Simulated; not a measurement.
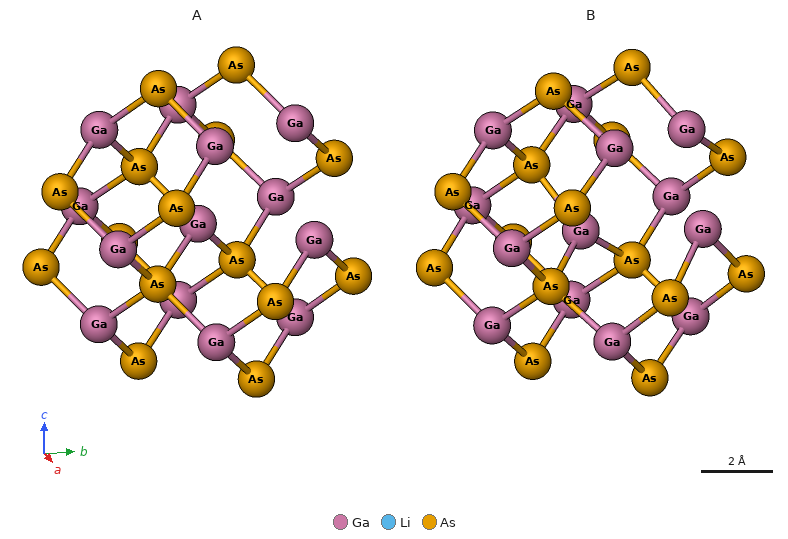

Two geometries of a defect cell of composition Ga31LiAs31, drawn at one scale. One is the start of a relaxation, the other its converged end. A ball-and-stick model of the atoms within 5.0 Å of the atom that moves most (axes of the cell of the calculation (origin shifted)), seen slightly off an axis.

The calculation used DFT, PBEsol, PAW, plane waves. Settings: plane-wave cutoff 420 eV; k-point mesh 1 × 1 × 1; mesh shifted by (0.25, 0.25, 0.25); collinear spin; atoms relaxed in a fixed cell; force threshold 0.03 eV/Å; at most 80 steps.

Q: Which geometry has the lower energy?

A: Structure B is the relaxed one. The atoms of the start lie slightly off their symmetric places, so part of the fall in energy undoes that. The energy falls by 0.593 eV per cell of the calculation in 7 geometry steps. The largest force component goes from 0.69 to 0.017 eV/Å. The largest move is that of a Ga atom, 0.42 Å roughly along [−1 −1 −1]. By element the largest moves are Ga 0.42 Å, As 0.13 Å, Li 0.12 Å. The lattice vectors keep their values. Among the contacts that change: As–Ga 2.427 → 2.524 Å, As–Ga 2.450 → 2.539 Å, As–Ga 2.472 → 2.408 Å, As–Ga 2.445 → 2.506 Å. Among the angles between lasting bonds that change: Ga–As–Ga 109.5° → 97.8°, Ga–As–Ga 108.8° → 98.0°, Ga–As–Ga 109.5° → 99.4°. Cost: 10 s on 1 × NVIDIA GB200 with 8 threads of Arm Neoverse-V2, peak memory 2.2 GiB.
